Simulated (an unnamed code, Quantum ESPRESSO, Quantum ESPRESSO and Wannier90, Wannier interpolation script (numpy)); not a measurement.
# Berry curvature and Hall response of free-standing square Mo monolayer, spacing 2.603 A

Aim: the intrinsic anomalous Hall and Nernst conductivities of free-standing square Mo monolayer, spacing 2.603 A, and how far they are converged.

Main program and level: Quantum ESPRESSO and Wannier90; PBE, plane waves, spinors with spin–orbit coupling; Wannier interpolation.

## 1. Set-up

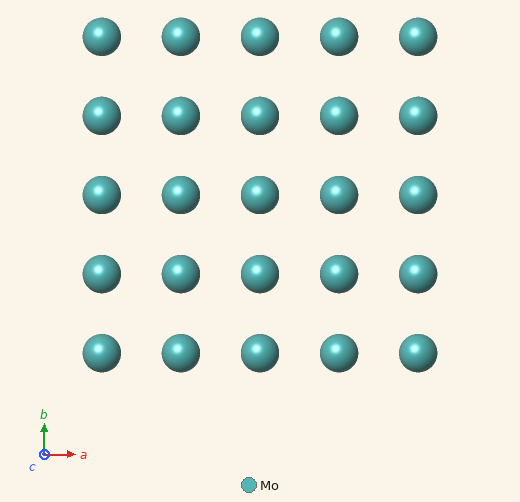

The cell as given, from above (molybdenum teal). 4×4×1 cells are drawn. Some periodic images of atoms are drawn too.

The cell holds 1 atom: 1 Mo. Its edges and angles: a = 2.603 Å, b = 2.603 Å, c = 14.000 Å, α = 90.0°, β = 90.0°, γ = 90.0°. model lattice. Vacuum lies along c.

 

## 2. The state with spin–orbit coupling

Anomalous and spin Hall currents need spin–orbit coupling here, so the states are spinors from the start. The run fixes the density and the energy scale for the windows of the Wannier step. With the coupling on, the direction of the moments lowers the symmetry and decides which components may be finite.

Starting order: parallel moments, majority spin along (0.00, 0.00, 1.00).

scf.in reads:

```
&control
  calculation = 'scf', prefix = 'w', outdir = './tmp', pseudo_dir = './pseudo'
/
&system
  ibrav = 0, nat = 1, ntyp = 1
  ecutwfc = 68
  occupations = 'smearing', smearing = 'fd', degauss = 0.003675
  nbnd = 29
  noncolin = .true., lspinorb = .true.
  starting_magnetization(1) = 0.107, angle1(1) = 0.0000, angle2(1) = 0.0000
/
&electrons
  conv_thr = 1e-09, mixing_beta = 0.4, mixing_mode = 'plain', electron_maxstep = 100
/
CELL_PARAMETERS angstrom
 2.60300000 0.00000000 0.00000000
 0.00000000 2.60300000 0.00000000
 0.00000000 0.00000000 14.00000000
ATOMIC_SPECIES
 Mo 1.0 Mo.upf
ATOMIC_POSITIONS crystal
 Mo 0.00000000 0.00000000 0.50000000
K_POINTS automatic
 8 8 1 0 0 0
```

Run with:

```
OMP_NUM_THREADS=1 mpirun -n 2 pw.x -nk 2 -in scf.in > scf.out
```

The log of the run:

```text
[excerpt: banner, timings and solver notes left out]
Program PWSCF v.7.5 starts
     bravais-lattice index     =            0
     lattice parameter (alat)  =       4.9190  a.u.
     unit-cell volume          =     640.1371 (a.u.)^3
     number of atoms/cell      =            1
     number of atomic types    =            1
     number of electrons       =        14.00
     number of Kohn-Sham states=           29
     kinetic-energy cutoff     =      68.0000  Ry
     charge density cutoff     =     272.0000  Ry
     scf convergence threshold =      1.0E-09
     mixing beta               =       0.4000
     number of iterations used =            8  plain     mixing
     Exchange-correlation= PBE
                           (   1   4   3   4   0   0   0)
     Noncollinear calculation with spin-orbit
     celldm(1)=   4.918957  celldm(2)=   0.000000  celldm(3)=   0.000000
     celldm(4)=   0.000000  celldm(5)=   0.000000  celldm(6)=   0.000000
     crystal axes: (cart. coord. in units of alat)
               a(1) = (   1.000000   0.000000   0.000000 )
               a(2) = (   0.000000   1.000000   0.000000 )
               a(3) = (   0.000000   0.000000   5.378410 )
     reciprocal axes: (cart. coord. in units 2 pi/alat)
               b(1) = (  1.000000  0.000000  0.000000 )
[... cut ...]
     estimated scf accuracy    <       0.00000007 Ry
     total magnetization       =    -0.00    -0.00     0.00 Bohr mag/cell
     absolute magnetization    =     0.01 Bohr mag/cell
     iteration #100     ecut=    68.00 Ry     beta= 0.40
     total energy              =    -140.34168983 Ry
     estimated scf accuracy    <       0.00000047 Ry
     total magnetization       =    -0.00     0.00     0.00 Bohr mag/cell
     absolute magnetization    =     0.01 Bohr mag/cell
     End of self-consistent calculation
     convergence NOT achieved after 100 iterations: stopping
     XML data file, charge density
     Called by init_run:
     Called by electrons:
     Called by c_bands:
     Called by *egterg:
     Called by h_psi:
                                        0.00s GPU  (    3700 calls)
     General routines
     Parallel routines
=------------------------------------------------------------------------------=
   JOB DONE.
=------------------------------------------------------------------------------=
=------------------------------------------------------------------------------=
   JOB DONE.
=------------------------------------------------------------------------------=
```

Elapsed: 5.2 min, on 2 MPI ranks of Arm Neoverse V2, shared host.

The run stopped without converging, so none of its numbers is a property of the system.

## 3. Results

```yaml
hall_conductivities: none obtained
```

The self-consistent run didn't converge, so no Wannier model was built.

[Logs and program files are shortened in this print: banners, set-up blocks, solver, clock and traceback lines can be left out without a mark of their own.]

[Logs are printed without paths, hosts, clocks, repeated set-up lines and the standing remarks that a program may print on its own settings, such as how far it seeks lower states.]

[Hosts, paths, dates, database ids (printed as entryN), source tags and the programs' standing remarks are cut or masked in the printed files.]

[Where a cell is said to come from a database of computed structures, the database is the Materials Project.]

[Lattice constants of own cells that a recipe calls measured were typed without a cited source.]
